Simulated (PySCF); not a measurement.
**C$_{6}$H$_{7}$ClF$_{4}$O: density, localisation and related maps**

```xyz
19

C     1.3809   -1.2686   -0.3809
C     0.5417   -0.1024    0.1390
C     1.4388    1.1356    0.2276
F     0.7607    2.2617    0.4917
F     2.1410    1.3616   -0.8841
F     2.3346    0.9943    1.2181
C    -0.6978    0.1938   -0.7337
C    -1.5559   -1.0451   -0.9974
F    -0.2825    0.6956   -1.9454
C    -1.5993    1.2010   -0.0165
O    -1.8864    1.1252    1.1342
Cl   -2.2606    2.4168   -1.0577
H     1.6037   -1.1293   -1.4364
H     0.8570   -2.2087   -0.2419
H     2.3191   -1.3162    0.1670
H     0.1898   -0.2990    1.1572
H    -2.4457   -0.7509   -1.5497
H    -1.8508   -1.4998   -0.0568
H    -0.9980   -1.7564   -1.5995
```

Geometry: GFN2-xTB.

These are results of PBE0/pcSseg-1, SCF density, gas phase, non-relativistic in PySCF 2.14.0, not measurements.

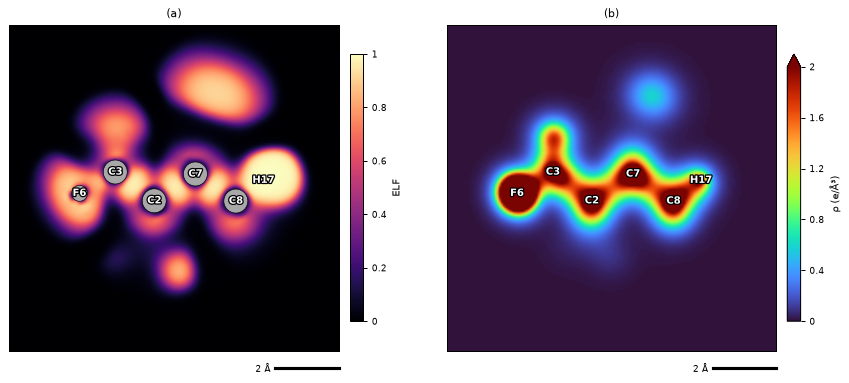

Figure 1. (a) electron localisation function; (b) total electron density on the plane of atoms C2, C7 and C8. Grey discs cover the atomic cores in the ELF map.

What do the fields say about this system?

Answer.
- The plane passes through C, F and H nuclei.
- C–F (1.34 Å): ρ is about 2.4 e/Å³ halfway; the ELF peaks at about 0.85 between the atoms, as expected for a shared but strongly polarised pair.
- C–C (1.53 Å): the density is about 1.7 e/Å³ at the midpoint; the ELF peaks at about 1 between the atoms: a shared electron pair.
- C–H (1.09 Å): ρ at the midpoint is about 2 e/Å³; the ELF climbs to about 1 towards the hydrogen, as it does in any bond to H; a covalent bond by its length.
- The ELF also peaks beside F6, F4 and Cl12, away from the bonds: lone-pair regions.

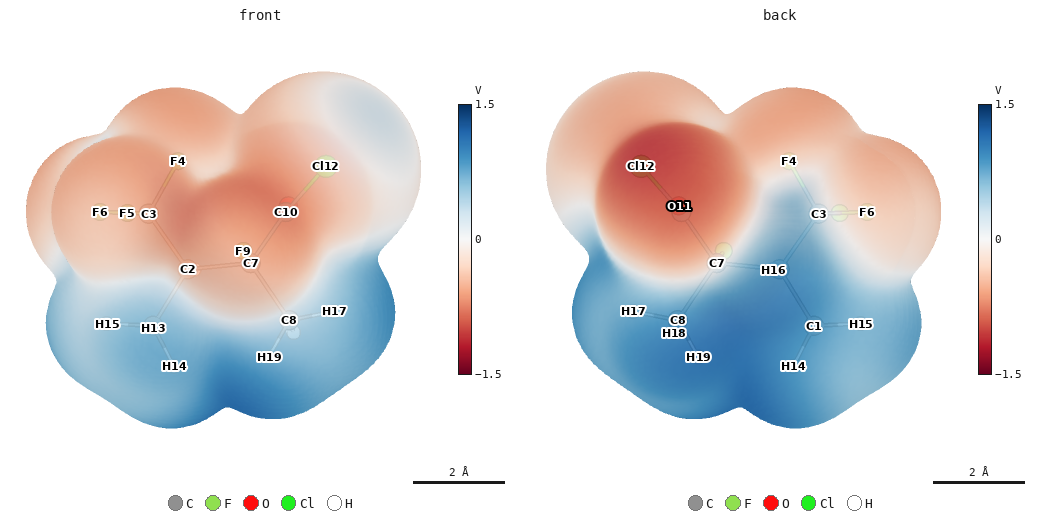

Figure 2. The molecular electrostatic potential painted on the density surface at 0.001 e/bohr³, seen from the front and from behind; red is negative and blue positive.

Where is the surface potential most negative and most positive?

Answer. The most negative region (about −1.1 V, or −25 kcal/mol for a unit charge) lies over O11, the most positive (about +1.1 V, or +25 kcal/mol for a unit charge) over the C and H atoms. Cl12 shows a σ-hole: about +0.3 V at the tip opposite its bond, against about −0.3 V, or −7 kcal/mol for a unit charge on its flanks. O11 is a likely acceptor of a hydrogen bond.

What dipole moment does the calculation give?

Answer. Its dipole moment is 3.94 D.

Time and hardware: the PBE0/pcSseg-1 NMR shielding run behind this (19 atoms in its input) took 95 s (wall time) on one thread of Intel Xeon Platinum 8259CL, with a peak memory of 1.1 GiB. The host was shared with other jobs.
